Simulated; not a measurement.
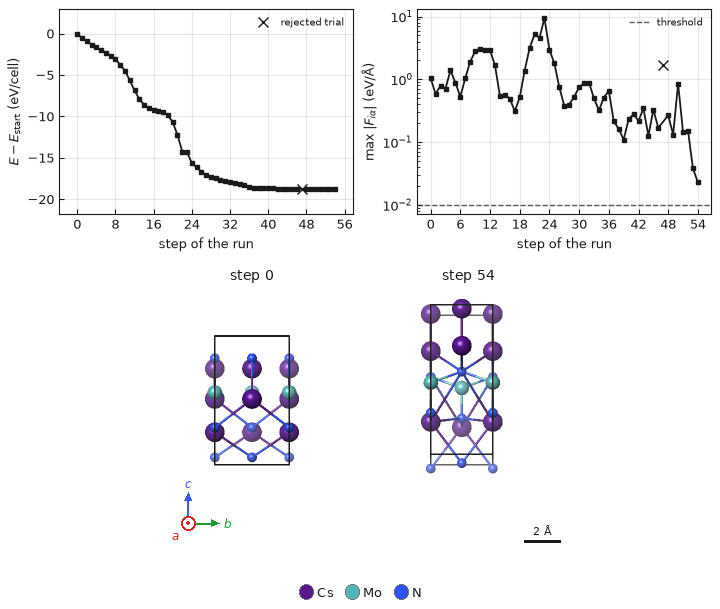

First and last geometry of a relaxation of solid Cs3MoN3 (built on the In3AsSe3-8 type type), with the history of the run. Style: ball-and-stick. Shown: the conventional cell (2 times the calculation's cell), along the a axis. Lengths and directions refer to the drawn axes.

The calculation used an electronic-structure code, DFT, PBEsol, plane waves, PAW. Set-up: plane-wave cutoff 420 eV; k-point mesh 6 × 6 × 4; occupations fermi dirac; smearing width 0.03 eV; no spin polarisation; cell and atoms relaxed; force threshold 0.01 eV/Å; at most 120 steps.

**What do the curves and the structures tell?**

The run was cut off at its time limit before the relaxation converged, so the last structure is only a point on the way. The atom that moves furthest relative to the cell is an N atom (2.56 Å along [−1 0 −2]). By element the largest moves are N 2.56 Å, Mo 2.42 Å, Cs 2.33 Å. Cell: a 13.979 → 12.158 Å (−13.0 %), b 4.161 → 3.470 Å (−16.6 %), c 7.295 → 8.387 Å (+15.0 %), β 98.8° → 91.6°. Volume −15.6 %. Among the contacts that change: Cs–N 6.688 → 3.434 Å, Cs–N 6.364 → 3.234 Å, Mo–N 4.408 → 1.701 Å, Mo–N 4.357 → 1.931 Å. New bonds form, among them: Cs–N (4.85 → 3.07 Å), Cs–N (4.87 → 3.40 Å), Cs–N (4.92 → 2.76 Å), Cs–N (6.36 → 3.23 Å). Bonds break, among them: Cs–N (2.66 → 4.89 Å). Bond angles that change, for instance: Cs–N–Cs 101.5° → 64.0°, N–Cs–N 104.7° → 73.8°, Cs–N–Cs 104.7° → 73.8°. The space group stays Cm (No. 8). After 53 accepted moves (54 points after the start) the energy has fallen by 18.804 eV per cell of the calculation. The largest force component goes from 1 to 0.023 eV/Å. Pressure: −1.97 GPa at the start and −0.02 GPa at the end. The line search rejected the trial step at point 47 of the run.

| step | E − E(0), meV/atom | largest force component, eV/Å | pressure, GPa | volume, Å³/atom | note |
| --- | --- | --- | --- | --- | --- |
| 0 | 0.00 | 1.0391 | -1.97 | 29.953 |  |
| 1 | -77.40 | 0.5863 | -0.94 | 28.643 |  |
| 2 | -126.04 | 0.7970 | 0.04 | 28.505 |  |
| 3 | -190.06 | 0.7142 | 0.42 | 28.690 |  |
| 4 | -238.48 | 1.3885 | 0.83 | 29.172 |  |
| 5 | -284.62 | 0.8905 | 0.88 | 29.296 |  |
| 6 | -329.27 | 0.5281 | 0.69 | 29.333 |  |
| 7 | -377.30 | 1.0517 | 0.45 | 29.229 |  |
| 8 | -442.52 | 1.9265 | 0.22 | 29.073 |  |
| 9 | -533.17 | 2.7966 | 0.08 | 28.878 |  |
| 10 | -640.41 | 3.0979 | 0.04 | 28.675 |  |
| 12 | -979.37 | 2.9168 | 1.39 | 28.295 |  |
| 15 | -1286.93 | 0.5726 | 1.48 | 29.535 |  |
| 17 | -1326.71 | 0.3115 | -0.23 | 29.670 |  |
| 19 | -1409.22 | 1.3819 | -0.30 | 28.928 |  |
| 22 | -2035.63 | 4.5948 | 3.73 | 28.864 |  |
| 24 | -2232.07 | 2.9643 | -1.20 | 31.327 |  |
| 26 | -2382.54 | 0.7495 | -0.87 | 33.036 |  |
| 29 | -2494.19 | 0.5280 | -0.34 | 30.577 |  |
| 31 | -2537.60 | 0.8691 | -0.21 | 29.312 |  |
| 33 | -2578.37 | 0.4999 | -0.91 | 28.814 |  |
| 35 | -2618.56 | 0.5137 | -0.91 | 27.855 |  |
| 38 | -2660.35 | 0.1627 | 0.46 | 27.053 |  |
| 40 | -2665.80 | 0.2312 | -0.13 | 27.302 |  |
| 42 | -2671.11 | 0.2191 | -0.10 | 26.534 |  |
| 45 | -2675.73 | 0.3299 | -0.15 | 25.974 |  |
| 47 | -2675.16 | 1.6729 | -1.13 | 25.275 | rejected |
| 49 | -2681.95 | 0.1321 | 0.00 | 25.443 |  |
| 52 | -2685.90 | 0.1527 | 0.20 | 25.196 |  |
| 54 | -2686.28 | 0.0228 | -0.02 | 25.267 |  |

The PBEsol relaxation behind this (7 atoms in its input) was stopped at its time limit after 5.7 min of wall time on 4 threads of Intel Xeon Platinum 8488C (Sapphire Rapids), with a peak memory of 0.77 GiB. The command was `dft run input.yaml --threads 4 --pin off --max-ram 4608MiB --backend cpu --events-out ev --progress --plain --runs-dir out`. The host was shared, so the time is rough. The program was a development build.
